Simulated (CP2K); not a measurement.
Methyl formate has these distinct C atoms: C1 (bonded to O and 3 H) and C3 (bonded to 2 O and H).

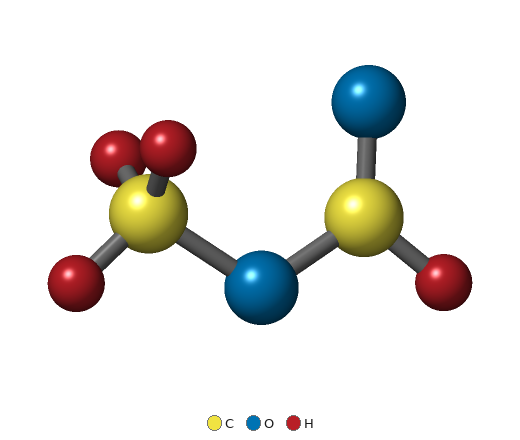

The molecule (carbon yellow, oxygen blue, hydrogen red).

```xyz
8

C    -1.0295   -0.1752    0.0634
O     0.3074   -0.7297    0.2176
C     1.3142    0.1410   -0.0560
O     1.1902    1.3011   -0.4000
H    -1.1864    0.1496   -0.9723
H    -1.7111   -0.9880    0.3263
H    -1.1635    0.6821    0.7349
H     2.2786   -0.3810    0.0861
```

Their partial C K spectra (CP2K XAS_TDP, all-electron GAPW, PBEh(45%), aug-cc-pVDZ, TDA, GW2X-corrected core level, no relativity) are given in random order, each times the number of alike atoms.

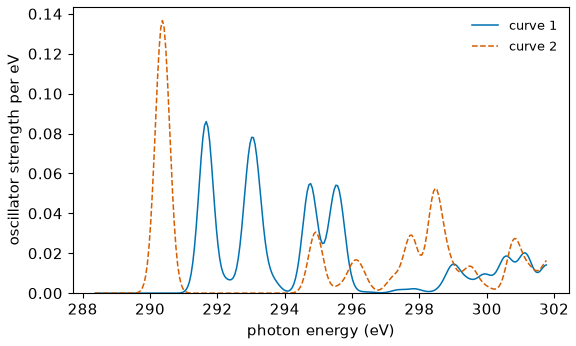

Gaussian full width 0.5 eV, oscillator strength per eV, alike atoms added, rows of zeros left out.

**Question.** Which curve belongs to which atom?

Curve 1: C1 (bonded to O and 3 H), leading line at 291.67 eV (f = 0.046 an atom), ionisation energy 294.34 eV, term value 2.67 eV. Curve 2: C3 (bonded to 2 O and H), leading line at 290.37 eV (f = 0.073 an atom), ionisation energy 296.97 eV, term value 6.60 eV. The leading line of an atom is its first one with 35 % of the strongest within 2.5 eV of its lowest line over the strength cut. A line lies at the core ionisation energy, which rises as an atom loses charge to its neighbours or to a π system, less the term value, which is large for a low π* or σ* orbital with weight on that atom.

Run time: 14 s on 2 threads of Arm Neoverse V2, shared host (CP2K, core-level spectrum, PBEh(45%), all-electron, C2H4O2, 8 atoms, basis aug-cc-pVDZ).

[Banner, clock and machine lines of the logs are left out without a mark of their own.]

[Logs are printed without paths, hosts, clocks, repeated set-up lines and the standing remarks that a program may print on its own settings, such as how far it seeks lower states.]

[Hosts, paths, dates, database ids (printed as entryN), source tags and the programs' standing remarks are cut or masked in the printed files.]
